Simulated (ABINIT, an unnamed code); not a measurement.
# PbO (F-43m): zone-centre phonons

Aim: the zone-centre modes of PbO (F-43m).

Calculated with ABINIT 10.8.3; DFT LDA, scalar-relativistic, plane waves, PseudoDojo norm-conserving pseudopotentials.

The structure was built from a prototype and need not be the compound's stable phase.

### 1. The starting structure

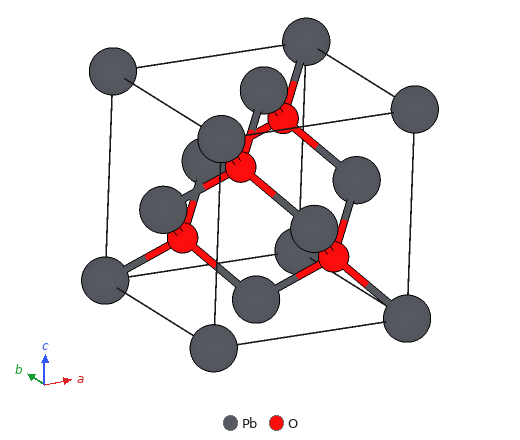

The cell as given, slightly off an axis (lead dark grey, oxygen red). This picture shows the conventional cell, with its axes. Bonds to atoms that aren't drawn are left out. Some periodic images of atoms are drawn too.

### 2. Relaxation

The harmonic expansion needs vanishing forces, and a free crystal bears no stress, so cell and atoms are brought to rest. Stress is more sensitive to the basis than forces are: the last 3 Ha under the cutoff are smoothed with ecutsm, and the cutoff is raised above that of the later runs.

The starting cell comes from a relaxation made beforehand in the unnamed code (LDA, PseudoDojo NC).

relax.abi reads:

```
# relaxation
ionmov 2
optcell 2
dilatmx 1.08
ntime 40
tolmxf 1.0d-05
tolvrs 1.0d-14
prtwf 0
prtden 0
chksymtnons 0

# basis, mesh and filling
ecut 44.0
ecutsm 3.0
ngkpt 10 10 10
nshiftk 1
shiftk 0.0 0.0 0.0
istwfk *1
occopt 7
tsmear 0.001
nband 17
nstep 100
diemac 9.0
prtebands 0
prtgsr 0
useylm 1

# cell and atoms
acell 7.370268345 7.370268345 7.370268345
rprim 
    0.0 0.7071067812 0.7071067812
    0.7071067812 0.0 0.7071067812
    0.7071067812 0.7071067812 0.0
ntypat 2
znucl 82 8
natom 2
typat 1 2
xred 
    0.0 0.0 0.0
    0.25 0.25 0.25
pp_dirpath "./pseudo"
pseudos "Pb.upf, O.upf"
```

Started as:

```console
OMP_NUM_THREADS=1 mpirun -n 4 abinit relax.abi > relax.log
```

Numbers of over 12 decimals in the logs are rounded to 6 here.

relax.abo, the main output file:

```text
[banners, grids, parts of the stress and lines that vanish by symmetry left out]
- input  file    -> relax.abi
- output file    -> relax.abo
- root for input  files -> relaxi
[...]
Symmetries : space group F-4 3 m (#216); Bravais cF (face-center cubic)
[...]
mpw =        4996          nfft =      110592          nkpt =          47
[...]
== DATASET  1 ==================================================================
[...]
cutoff_energies: {ecut:  44.0, pawecutdg:  -1.0, }
[...]
ETOT  1  -86.467778979737    -8.647E+01 9.148E-02 1.715E+03
 ETOT  2  -85.636474331618     8.313E-01 9.881E-03 7.359E+03
 ETOT  3  -86.727224746720    -1.091E+00 1.344E-02 1.692E+02
 ETOT  4  -86.743481834950    -1.626E-02 6.564E-04 5.483E+01
 ETOT  5  -86.748352063276    -4.870E-03 2.988E-04 1.367E+01
[...]
At SCF step   14       vres2   =  5.45E-17 < tolvrs=  1.00E-14 =>converged.
[...]
sigma(1 1)=  2.64881411E-07  sigma(3 2)=  0.00000000E+00
  sigma(2 2)=  2.64881411E-07  sigma(3 1)=  0.00000000E+00
  sigma(3 3)=  2.64881411E-07  sigma(2 1)=  0.00000000E+00
[...]
convergence: {deltae: -4.263E-14, res2:  5.446E-17, residm:  8.649E-07, diffor: null, }
etotal    :  -8.67492540E+01
[...]
ETOT  1  -86.749253993588    -8.675E+01 2.741E-07 1.448E-04
[...]
At SCF step    8       vres2   =  5.34E-15 < tolvrs=  1.00E-14 =>converged.
[...]
sigma(1 1)=  2.03146289E-07  sigma(3 2)=  0.00000000E+00
  sigma(2 2)=  2.03146289E-07  sigma(3 1)=  0.00000000E+00
  sigma(3 3)=  2.03146289E-07  sigma(2 1)=  0.00000000E+00
[...]
convergence: {deltae:  2.970E-12, res2:  5.344E-15, residm:  2.886E-09, diffor: null, }
etotal    :  -8.67492540E+01
[...]
ETOT  1  -86.749253833688    -8.675E+01 2.018E-09 1.567E-03
[...]
ETOT  8  -86.749254012384    -9.379E-13 3.689E-11 5.943E-14
 ETOT  9  -86.749254012385    -2.558E-13 3.673E-11 1.627E-15
 At SCF step    9       vres2   =  1.63E-15 < tolvrs=  1.00E-14 =>converged.
[...]
sigma(1 1)= -3.48965700E-11  sigma(3 2)=  0.00000000E+00
  sigma(2 2)= -3.48965665E-11  sigma(3 1)=  0.00000000E+00
  sigma(3 3)= -3.48965579E-11  sigma(2 1)=  0.00000000E+00
[...]
convergence: {deltae: -2.558E-13, res2:  1.627E-15, residm:  3.673E-11, diffor: null, }
etotal    :  -8.67492540E+01
[...]
At Broyd/MD step   3, gradients are converged :
[...]
sigma(1 1)= -3.48965700E-11  sigma(3 2)=  0.00000000E+00
  sigma(2 2)= -3.48965665E-11  sigma(3 1)=  0.00000000E+00
  sigma(3 3)= -3.48965579E-11  sigma(2 1)=  0.00000000E+00
[...]
- sigma(1 1)= -1.02669254E-06  sigma(3 2)=  0.00000000E+00
- sigma(2 2)= -1.02669243E-06  sigma(3 1)=  0.00000000E+00
- sigma(3 3)= -1.02669218E-06  sigma(2 1)=  0.00000000E+00
[...]
fcart     -0.0000000000E+00 -0.0000000000E+00 -0.0000000000E+00
           strten     -3.4896570009E-11 -3.4896566539E-11 -3.4896557866E-11
================================================================================

[key lines of the parts left out:]
pressure_GPa:   1.0267E-06
Total energy (etotal) [Ha]= -8.67492540123847E+01
```

Elapsed: 54 s, on 4 MPI ranks of AMD EPYC 9R45, shared host.

Little changed from the start: no atom moved by 0.005 Å and no cell edge by 0.1 %.

This step gave:

```
volume per atom   : 20.97 Å³
pressure          : 1.03e-6 GPa
gap on the k-mesh : 0.2460 eV
```

### 3. Ground state

First-order wavefunctions inherit every error of the ground state, hence the very tight tolvrs. Occupations are smeared.

gs.abi reads:

```
# ground state
tolvrs 1.0d-16
prtden 1
prtwf 1

# basis, mesh and filling
ecut 36.0
ngkpt 12 12 12
nshiftk 1
shiftk 0.0 0.0 0.0
istwfk *1
occopt 7
tsmear 0.001
nband 17
nstep 100
diemac 9.0
prtebands 0
prtgsr 0
useylm 1

# cell and atoms
acell 7.370017075 7.370017075 7.370017075
rprim 
    0.0 0.7071067812 0.7071067812
    0.7071067812 0.0 0.7071067812
    0.7071067812 0.7071067812 0.0
ntypat 2
znucl 82 8
natom 2
typat 1 2
xred 
    0.0 0.0 0.0
    0.25 0.25 0.25
pp_dirpath "./pseudo"
pseudos "Pb.upf, O.upf"
```

Started as:

```console
OMP_NUM_THREADS=1 mpirun -n 4 abinit gs.abi > gs.log
```

gs.abo, the main output file:

```text
[banners, grids, parts of the stress and lines that vanish by symmetry left out]
- input  file    -> gs.abi
- output file    -> gs.abo
- root for input  files -> gsi
[...]
Symmetries : space group F-4 3 m (#216); Bravais cF (face-center cubic)
[...]
mpw =        2954          nfft =       64000          nkpt =          72
[...]
== DATASET  1 ==================================================================
[...]
cutoff_energies: {ecut:  36.0, pawecutdg:  -1.0, }
[...]
ETOT  1  -86.483731001442    -8.648E+01 8.148E-02 9.838E+02
 ETOT  2  -85.659918285703     8.238E-01 5.627E-02 4.173E+03
 ETOT  3  -86.726264961697    -1.066E+00 1.324E-02 9.935E+01
 ETOT  4  -86.745555453839    -1.929E-02 7.594E-04 1.847E+01
 ETOT  5  -86.747235452257    -1.680E-03 1.022E-03 1.067E+01
[...]
ETOT 13  -86.748889781977     7.105E-13 7.221E-05 1.799E-14
 ETOT 14  -86.748889781978    -8.527E-13 1.786E-05 2.043E-17
 At SCF step   14       vres2   =  2.04E-17 < tolvrs=  1.00E-16 =>converged.
[...]
sigma(1 1)=  1.54526823E-05  sigma(3 2)=  0.00000000E+00
  sigma(2 2)=  1.54526823E-05  sigma(3 1)=  0.00000000E+00
  sigma(3 3)=  1.54526823E-05  sigma(2 1)=  0.00000000E+00
[...]
convergence: {deltae: -8.527E-13, res2:  2.043E-17, residm:  1.786E-05, diffor: null, }
etotal    :  -8.67488898E+01
[...]
sigma(1 1)=  1.54526823E-05  sigma(3 2)=  0.00000000E+00
  sigma(2 2)=  1.54526823E-05  sigma(3 1)=  0.00000000E+00
  sigma(3 3)=  1.54526823E-05  sigma(2 1)=  0.00000000E+00
[...]
- sigma(1 1)=  4.54633608E-01  sigma(3 2)=  0.00000000E+00
- sigma(2 2)=  4.54633608E-01  sigma(3 1)=  0.00000000E+00
- sigma(3 3)=  4.54633608E-01  sigma(2 1)=  0.00000000E+00
[...]
fcart      2.0182997852E-31  2.0182997852E-31 -6.0548993557E-31
           strten      1.5452682253E-05  1.5452682253E-05  1.5452682253E-05
================================================================================

[key lines of the parts left out:]
pressure_GPa:  -4.5463E-01
```

Wall time 21 s (4 MPI ranks).

Numbers from this step:

```yaml
pressure: -0.4546 GPa
gap_on_the_k_mesh: 0.2294 eV
```

The cell stands at -0.45 GPa: the relaxation ran with a smoothed and higher cutoff and on another k mesh.

### 4. Zone-centre response

At q = 0 one unit cell holds all displacements. The response is solved for single atoms along the cell's directions, and symmetry skips those that follow from others. The crystal is treated as a metal, which screens a static field, so no field response is asked.

dfpt_gamma.abi reads:

```

# common to the responses
getwfk_filepath "gso_WFK"
kptopt 2
nqpt 1
qpt 0.0 0.0 0.0
asr 0
chneut 0

# displacements
rfphon 1
rfatpol 1 2
rfdir 1 1 1
tolvrs 1.0d-10
prtwf 0

# basis, mesh and filling
ecut 36.0
ngkpt 12 12 12
nshiftk 1
shiftk 0.0 0.0 0.0
istwfk *1
occopt 7
tsmear 0.001
nband 17
nstep 100
diemac 9.0
prtebands 0
prtgsr 0
useylm 1

# cell and atoms
acell 7.370017075 7.370017075 7.370017075
rprim 
    0.0 0.7071067812 0.7071067812
    0.7071067812 0.0 0.7071067812
    0.7071067812 0.7071067812 0.0
ntypat 2
znucl 82 8
natom 2
typat 1 2
xred 
    0.0 0.0 0.0
    0.25 0.25 0.25
pp_dirpath "./pseudo"
pseudos "Pb.upf, O.upf"
```

Started as:

```console
OMP_NUM_THREADS=1 mpirun -n 4 abinit dfpt_gamma.abi > dfpt_gamma.log
```

dfpt_gamma.abo, the main output file:

```text
[banners, grids, parts of the stress and lines that vanish by symmetry left out]
- input  file    -> dfpt_gamma.abi
- output file    -> dfpt_gamma.abo
- root for input  files -> dfpt_gammai
- root for output files -> dfpt_gammao

 Symmetries : space group F-4 3 m (#216); Bravais cF (face-center cubic)
================================================================================
 Values of the parameters that define the memory need of the present run (RF).
     intxc =       0      iscf =       7    lmnmax =      18     lnmax =       6
     mgfft =      40  mpssoang =       3    mqgrid =    3001     natom =       2
  nloc_mem =       1    nspden =       1   nspinor =       1    nsppol =       1
      nsym =      24    n1xccc =    2501    ntypat =       2    occopt =       7
   xclevel =       1
-    mband =          17        mffmem =           1         mkmem =         217
-   mkqmem =         217        mk1mem =         217           mpw =        2954
      nfft =       64000          nkpt =         868
- my_mband =          17
================================================================================
================================================================================

--------------------------------------------------------------------------------
------------- Echo of variables that govern the present computation ------------
--------------------------------------------------------------------------------
-
- outvars: echo of selected default values
-   iomode0 =  0 , fftalg0 =312 , wfoptalg0 =  0
-
- outvars: echo of global parameters not present in the input file
-  max_nthreads =    1
-
 -outvars: echo values of preprocessed input variables
 [... echo left out ...]
================================================================================

 chkinp: Checking input parameters for consistency.

[...]
== DATASET  1 ==================================================================
-   mpi_nproc: 4, omp_nthreads: 1 (-1 if OMP is not activated)

--- !DatasetInfo
iteration_state: {dtset: 1, }
dimensions: {natom: 2, nkpt: 868, mband: 17, nsppol: 1, nspinor: 1, nspden: 1, mpw: 2954, }
cutoff_energies: {ecut:  36.0, pawecutdg:  -1.0, }
electrons: {nelect:   2.00000000E+01, charge:   0.00000000E+00, occopt:   7.00000000E+00, tsmear:   1.00000000E-03, }
meta: {optdriver: 1, rfphon: 1, }
...

 mkfilename: getwfk from: gso_WFK

 Real(R)+Recip(G) space primitive vectors, cartesian coordinates (Bohr,Bohr^-1):
 R(1)=  0.0000000  5.2113891  5.2113891  G(1)= -0.0959437  0.0959437  0.0959437
 R(2)=  5.2113891  0.0000000  5.2113891  G(2)=  0.0959437 -0.0959437  0.0959437
 R(3)=  5.2113891  5.2113891  0.0000000  G(3)=  0.0959437  0.0959437 -0.0959437
 Unit cell volume ucvol=  2.8306781E+02 bohr^3
 Angles (23,13,12)=  6.00000000E+01  6.00000000E+01  6.00000000E+01 degrees
 setup1 : take into account q-point for computing boxcut.

 getcut: wavevector=  0.0000  0.0000  0.0000  ngfft=  40  40  40
         ecut(hartree)=     36.000   => boxcut(ratio)=   2.00944

--- Pseudopotential description ------------------------------------------------
- pspini: atom type   1  psp file is ./pseudo/Pb.upf

- pspini: atom type   2  psp file is ./pseudo/O.upf

   1.00833902E+03                                ecore*ucvol(ha*bohr**3)
--------------------------------------------------------------------------------

 ==>  initialize data related to q vector <==

 The list of irreducible perturbations for this q vector is:
    1)    idir= 1    ipert=   1
    2)    idir= 1    ipert=   2

[...]
The perturbation idir=   2  ipert=   1 is
 symmetric of a previously calculated perturbation.
 So, its SCF calculation is not needed.

 The perturbation idir=   3  ipert=   1 is
 symmetric of a previously calculated perturbation.
 So, its SCF calculation is not needed.

 The perturbation idir=   2  ipert=   2 is
 symmetric of a previously calculated perturbation.
 So, its SCF calculation is not needed.

 The perturbation idir=   3  ipert=   2 is
 symmetric of a previously calculated perturbation.
 So, its SCF calculation is not needed.

--------------------------------------------------------------------------------
 Perturbation wavevector (in red.coord.)   0.000000  0.000000  0.000000
 Perturbation : displacement of atom   1   along direction   1
 Found     2 symmetries that leave the perturbation invariant.

[...]
dfpt_looppert : total number of electrons, from k and k+q
  fully or partially occupied states are    2.000000E+01 and    2.000000E+01.
 Initialisation of the first-order wave-functions :
  ireadwf=   0

--- !BeginCycle
iteration_state: {dtset: 1, }
solver: {iscf: 7, nstep: 100, nline: 4, wfoptalg: 0, }
tolerances: {tolvrs: 1.00E-10, }
...

     iter   2DEtotal(Ha)        deltaE(Ha) residm    vres2
-ETOT  1   4.619735     -1.021E+04 1.478E+01 2.583E+02
 ETOT  2   2.224006     -2.396E+00 3.726E-02 3.192E+01
 ETOT  3   2.213160     -1.085E-02 1.137E-03 2.150E+00
 ETOT  4   2.212149     -1.011E-03 5.041E-05 9.028E-02
 ETOT  5   2.212125     -2.427E-05 7.344E-06 8.649E-04
[...]
At SCF step   11       vres2   =  2.07E-11 < tolvrs=  1.00E-10 =>converged.
[...]
Mean square residual over all n,k,spin=   20.869E-16; max=  13.692E-12

 Thirteen components of 2nd-order total energy (hartree) are
 1,2,3: 0th-order hamiltonian combined with 1st-order wavefunctions
     kin0=   1.23101484E+04 eigvalue=   1.09955699E+03  local=  -6.54086009E+03
 4,5,6: 1st-order hamiltonian combined with 1st and 0th-order wfs
 loc psp =  -2.91501405E+03  Hartree=   9.31835822E+02     xc=  -1.58808995E+02
 note that "loc psp" includes a xc core correction that could be resolved
 7,8,9: eventually, occupation + non-local contributions
    edocc=   4.61442426E+01     enl0=   2.52452248E+03   enl1=  -1.75100636E+04
 1-9 gives the relaxation energy (to be shifted if some occ is /=2.0)
   erelax=  -1.02125388E+04
 10,11,12 Non-relaxation  contributions : frozen-wavefunctions and Ewald
 fr.local=   1.32378869E+03 fr.nonlo=   8.75064862E+03  Ewald=   6.75171962E+01
 13,14 Frozen wf xc core corrections (1) and (2)
 frxc 1  =  -3.92381071E+02  frxc 2 =   4.65177513E+02
 Resulting in :
 2DEtotal=    0.2212124322E+01 Ha. Also 2DEtotal=    0.601949693372E+02 eV
    (2DErelax=   -1.0212538828E+04 Ha. 2DEnonrelax=    1.0214750953E+04 Ha)
    (  non-var. 2DEtotal :    2.2121236334E+00 Ha)

[...]
Perturbation wavevector (in red.coord.)   0.000000  0.000000  0.000000
 Perturbation : displacement of atom   2   along direction   1
 Found     2 symmetries that leave the perturbation invariant.

--------------------------------------------------------------------------------

--------------------------------------------------------------------------------

 dfpt_looppert : total number of electrons, from k and k+q
  fully or partially occupied states are    2.000000E+01 and    2.000000E+01.
 Initialisation of the first-order wave-functions :
  ireadwf=   0

--- !BeginCycle
iteration_state: {dtset: 1, }
solver: {iscf: 7, nstep: 100, nline: 4, wfoptalg: 0, }
tolerances: {tolvrs: 1.00E-10, }
...

     iter   2DEtotal(Ha)        deltaE(Ha) residm    vres2
-ETOT  1   3.633758     -3.178E+03 3.901E+00 4.191E+03
[...]
ETOT 10   2.212099     -1.182E-11 8.981E-11 2.299E-09
 ETOT 11   2.212099     -6.366E-12 8.979E-12 5.310E-11

 At SCF step   11       vres2   =  5.31E-11 < tolvrs=  1.00E-10 =>converged.
[...]
Mean square residual over all n,k,spin=   23.758E-16; max=  89.794E-13

 Thirteen components of 2nd-order total energy (hartree) are
 1,2,3: 0th-order hamiltonian combined with 1st-order wavefunctions
     kin0=   3.48269204E+03 eigvalue=  -4.74537626E+00  local=  -1.21800425E+03
 4,5,6: 1st-order hamiltonian combined with 1st and 0th-order wfs
 loc psp =  -1.86494633E+03  Hartree=   5.11463187E+02     xc=  -1.17260873E+02
 note that "loc psp" includes a xc core correction that could be resolved
 7,8,9: eventually, occupation + non-local contributions
    edocc=   3.24066154E+01     enl0=   4.93201643E+02   enl1=  -4.49455965E+03
 1-9 gives the relaxation energy (to be shifted if some occ is /=2.0)
   erelax=  -3.17975299E+03
 10,11,12 Non-relaxation  contributions : frozen-wavefunctions and Ewald
 fr.local=   8.80886421E+02 fr.nonlo=   2.24543985E+03  Ewald=   6.75171962E+01
 13,14 Frozen wf xc core corrections (1) and (2)
 frxc 1  =  -9.56659647E+01  frxc 2 =   8.37875835E+01
 Resulting in :
 2DEtotal=    0.2212098548E+01 Ha. Also 2DEtotal=    0.601942680069E+02 eV
    (2DErelax=   -3.1797529907E+03 Ha. 2DEnonrelax=    3.1819650893E+03 Ha)
    (  non-var. 2DEtotal :    2.2120987120E+00 Ha)

[...]
---- first-order wavefunction calculations are completed ----

 ==> Compute Derivative Database <==

 [... matrices left out ...]
  Phonon wavevector (reduced coordinates) :  0.00000  0.00000  0.00000
 Phonon energies in Hartree :
   7.927272E-06  7.927272E-06  7.927272E-06  1.226428E-03  1.226428E-03
   1.226428E-03
 Phonon frequencies in cm-1    :
-  1.739835E+00  1.739835E+00  1.739835E+00  2.691698E+02  2.691698E+02
-  2.691698E+02

== END DATASET(S) ==============================================================
================================================================================

 -outvars: echo values of variables after computation
            acell      7.3700170750E+00  7.3700170750E+00  7.3700170750E+00 Bohr
           etotal      2.2120985481E+00
            fcart      0.0000000000E+00  0.0000000000E+00  0.0000000000E+00
           strten      0.0000000000E+00  0.0000000000E+00  0.0000000000E+00
================================================================================
```

Elapsed: 3.4 min, on 4 MPI ranks.

Read from the output:

| Quantity | Value |
| --- | --- |
| largest acoustic frequency at the zone centre before the sum rule | 1.74 cm⁻¹ |
| highest optical zone-centre mode (no LO-TO term) | 269.2 cm⁻¹ |
| lowest optical zone-centre mode | 269.2 cm⁻¹ |

The acoustic modes at Γ come out as far as 1.7 cm⁻¹ from zero, where they should vanish, a small numerical error.

(Part 1 of 2 ends here.)

[Host names and launcher messages were left out of these logs when they were recorded.]

[Logs are printed without paths, hosts, clocks, repeated set-up lines and the standing remarks that a program may print on its own settings, such as how far it seeks lower states.]

[Hosts, paths, dates, database ids (printed as entryN), source tags and the programs' standing remarks are cut or masked in the printed files.]
